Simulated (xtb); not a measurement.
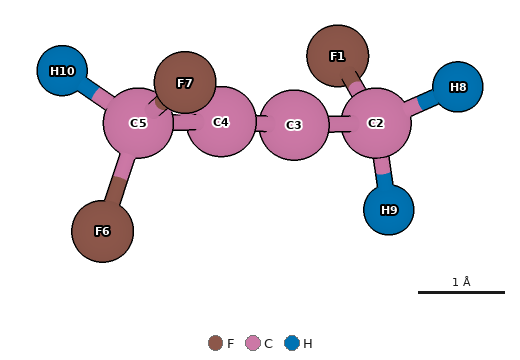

*The structure as given in the input (ball-and-stick view, seen at a tilt; atoms are numbered from 1 in the order of the input).*

**C$_{4}$H$_{3}$F$_{3}$: frequency calculation (part 1 of 2)**

- system: C$_{4}$H$_{3}$F$_{3}$
- method: GFN2-xTB (xtb 6.7.1 later snapshot)

The geometry was optimised with GFN2-xTB.

Input (geom.xyz):
```
10

F     -2.81606    -0.16070     0.16052
C     -1.83058     0.65731     0.65650
C     -0.52291     0.22214     0.21542
C      0.51557    -0.21208    -0.19871
C      1.82551    -0.65627    -0.64598
F      2.46288     0.31774    -1.34274
F      2.62638    -0.96111     0.40574
H     -1.89668     0.61888     1.75073
H     -2.03746     1.67168     0.29396
H      1.75643    -1.54870    -1.29225
```

File .CHRG:
```
0
```

File .UHF:
```
0
```

Hardware: 1 thread of Arm Neoverse N1, 24 GiB of memory available, shared host.

Command:
```bash
xtb --ptb --hess --raman --parallel 1 -- geom.xyz | tee geom.out
```

The program's output:
```
* xtb version 6.7.1
   ID    Z sym.   atoms
    1    9 F      1, 6, 7
    2    6 C      2-5
    3    1 H      8-10

           -------------------------------------------------
          |                Calculation Setup                |
           -------------------------------------------------

          program call               : xtb --ptb --hess --raman --parallel 1 -- geom.xyz
          coordinate file            : geom.xyz
          omp threads                :                     1

           -------------------------------------------------
          |                 G F N 2 - x T B                 |
           -------------------------------------------------

      * Hamiltonian:
        H0-scaling (s, p, d)           1.850000    2.230000    2.230000
        zeta-weighting                 0.500000
      * Dispersion:
        s8                             2.700000
        a1                             0.520000
        a2                             5.000000
        s9                             5.000000
      * Repulsion:
        kExp                           1.500000    1.000000
        rExp                           1.000000
      * Coulomb:
        alpha                          2.000000
        third order                    shell-resolved
        anisotropic                    true
        a3                             3.000000
        a5                             4.000000
        cn-shift                       1.200000
        cn-exp                         4.000000
        max-rad                        5.000000

          ...................................................
          :                      SETUP                      :
          :.................................................:
          :  # basis functions                  31          :
          :  # atomic orbitals                  31          :
          :  # shells                           17          :
          :  # electrons                        40          :
          :  max. iterations                   250          :
          :  Hamiltonian                  GFN2-xTB          :
          :  restarted?                      false          :
          :  GBSA solvation                  false          :
          :  PC potential                    false          :
          :  electronic temp.          300.0000000     K    :
          :  accuracy                    1.0000000          :
          :  -> integral cutoff          0.2500000E+02      :
          :  -> integral neglect         0.1000000E-07      :
          :  -> SCF convergence          0.1000000E-05 Eh   :
          :  -> wf. convergence          0.1000000E-03 e    :
          :  Broyden damping             0.4000000          :
          :  net charge                          0          :
          :  unpaired electrons                  0          :
          ...................................................

 iter      E             dE          RMSdq      gap      omega  full diag
   1    -24.4097980 -0.244098E+02  0.641E+00    6.49       0.0  T
   2    -24.4436671 -0.338691E-01  0.360E+00    6.44       1.0  T
   3    -24.4401296  0.353755E-02  0.132E+00    6.28       1.0  T
   4    -24.4396725  0.457131E-03  0.768E-01    6.31       1.0  T
   5    -24.4459056 -0.623312E-02  0.109E-01    6.31       1.0  T
   6    -24.4459316 -0.260558E-04  0.356E-02    6.33       1.0  T
   7    -24.4459322 -0.537256E-06  0.529E-03    6.33       6.0  T
   8    -24.4459322 -0.686622E-07  0.240E-03    6.33      13.2  T
   9    -24.4459323 -0.114627E-07  0.615E-04    6.33      51.4  T
  10    -24.4459323 -0.364917E-09  0.162E-04    6.33     195.7  T

   *** convergence criteria satisfied after 10 iterations ***

         #    Occupation            Energy/Eh            Energy/eV
      -------------------------------------------------------------
         1        2.0000           -0.8539535             -23.2373
       ...           ...                  ...                  ...
        14        2.0000           -0.5167568             -14.0617
        15        2.0000           -0.5153016             -14.0221
        16        2.0000           -0.4927434             -13.4082
        17        2.0000           -0.4924243             -13.3995
        18        2.0000           -0.4794026             -13.0452
        19        2.0000           -0.4688423             -12.7578
        20        2.0000           -0.4589174             -12.4878 (HOMO)
        21                         -0.2263459              -6.1592 (LUMO)
        22                         -0.2210163              -6.0142
        23                         -0.0101754              -0.2769
        24                          0.0629050               1.7117
        25                          0.0771162               2.0984
       ...                                ...                  ...
        31                          1.3457120              36.6187
      -------------------------------------------------------------
                  HL-Gap            0.2325715 Eh            6.3286 eV
             Fermi-level           -0.3426317 Eh           -9.3235 eV

 SCC (total)                   0 d,  0 h,  0 min,  0.007 sec
 SCC setup                      ...        0 min,  0.000 sec (  1.353%)
 Dispersion                     ...        0 min,  0.000 sec (  0.809%)
 classical contributions        ...        0 min,  0.000 sec (  0.152%)
 integral evaluation            ...        0 min,  0.001 sec ( 12.447%)
 iterations                     ...        0 min,  0.004 sec ( 55.158%)
 molecular gradient             ...        0 min,  0.002 sec ( 28.174%)
 printout                       ...        0 min,  0.000 sec (  1.701%)

         :::::::::::::::::::::::::::::::::::::::::::::::::::::
         ::                     SUMMARY                     ::
         :::::::::::::::::::::::::::::::::::::::::::::::::::::
         :: total energy             -24.215319595270 Eh    ::
         :: gradient norm              0.000073265359 Eh/a0 ::
         :: HOMO-LUMO gap              6.328592862007 eV    ::
         ::.................................................::
         :: SCC energy               -24.445930679779 Eh    ::
         :: -> isotropic ES            0.043051295758 Eh    ::
         :: -> anisotropic ES          0.000495260361 Eh    ::
         :: -> anisotropic XC         -0.010206214355 Eh    ::
         :: -> dispersion             -0.004514679598 Eh    ::
         :: repulsion energy           0.230611084508 Eh    ::
         :: add. restraining           0.000000000000 Eh    ::
         :: total charge               0.000000000000 e     ::
         :::::::::::::::::::::::::::::::::::::::::::::::::::::

           -------------------------------------------------
          |                Numerical Hessian                |
           -------------------------------------------------
step length          :   0.00500
SCC accuracy         :   0.30000
Hessian scale factor :   1.00000
frozen atoms in %    :   0.00000    0
RMS gradient         :   0.00007
estimated CPU  time      0.01 min
Hessian matrix computed using GFN2-xTB.

           -------------------------------------------------
          |                      P T B                      |
           -------------------------------------------------

                              @@@ @

Calculating vibrational intensities using PTB ...
estimated CPU  time      0.07 min
... done.

writing file <hessian>, containing the non-mass-weighted Hessian matrix in atomic units (Eₕ/Bohr²).

 projected vibrational frequencies (cm⁻¹)
eigval :       -0.00    -0.00     0.00     0.00     0.00     0.00
eigval :       29.62   107.44   109.43   182.54   268.01   417.19
eigval :      494.63   505.95   597.36   787.76   941.78  1001.65
eigval :     1008.53  1035.06  1178.11  1180.47  1233.94  1264.37
eigval :     1296.47  1391.81  2389.09  2852.42  2918.70  2926.35
           -------------------------------------------------
          |                Property Printout                |
           -------------------------------------------------

    * Orbital Energies and Occupations

         #    Occupation            Energy/Eh            Energy/eV
      -------------------------------------------------------------
         1        2.0000           -0.8539527             -23.2372
       ...           ...                  ...                  ...
         8        2.0000           -0.6009006             -16.3513
         9        2.0000           -0.5939378             -16.1619
        10        2.0000           -0.5714426             -15.5497
        11        2.0000           -0.5714243             -15.5492
        12        2.0000           -0.5673349             -15.4380
        13        2.0000           -0.5254909             -14.2993
        14        2.0000           -0.5167562             -14.0617
        15        2.0000           -0.5153008             -14.0220
        16        2.0000           -0.4927444             -13.4083
        17        2.0000           -0.4924264             -13.3996
        18        2.0000           -0.4794036             -13.0452
        19        2.0000           -0.4688428             -12.7579
        20        2.0000           -0.4589185             -12.4878 (HOMO)
        21                         -0.2263467              -6.1592 (LUMO)
        22                         -0.2210170              -6.0142
        23                         -0.0101757              -0.2769
        24                          0.0629036               1.7117
        25                          0.0771170               2.0985
        26                          0.0915352               2.4908
        27                          0.1259443               3.4271
        28                          0.1378387               3.7508
        29                          0.1861307               5.0649
        30                          0.2628275               7.1519
        31                          1.3457112              36.6187
      -------------------------------------------------------------
                  HL-Gap            0.2325718 Eh            6.3286 eV
             Fermi-level           -0.3426326 Eh           -9.3235 eV

     #   Z          covCN         q      C6AA      α(0)
     1   9          0.786    -0.238    11.637     4.030
     2   6          3.610     0.125    19.020     6.298
     3   6          1.963    -0.002    31.137     9.011
     4   6          1.966    -0.035    32.015     9.137
     5   6          3.469     0.328    17.376     6.257
     6   9          0.788    -0.217    11.409     3.990
     7   9          0.788    -0.217    11.409     3.990
     8   1          0.924     0.087     1.905     2.158
     9   1          0.924     0.087     1.905     2.158
    10   1          0.923     0.081     1.968     2.194

 Mol. C6AA /au·bohr⁶  :       1145.003982
 Mol. C8AA /au·bohr⁸  :      26149.298861
 Mol. α(0) /au        :         49.224266

Wiberg/Mayer (AO) data.
largest (>0.10) Wiberg bond orders for each atom

 ---------------------------------------------------------------------------
     #   Z sym  total        # sym  WBO       # sym  WBO       # sym  WBO
```

The xtb run behind this (10 atoms in its input) took 4.6 s of wall time on one thread of Arm Neoverse N1. The machine was shared with other jobs, which can slow a run.
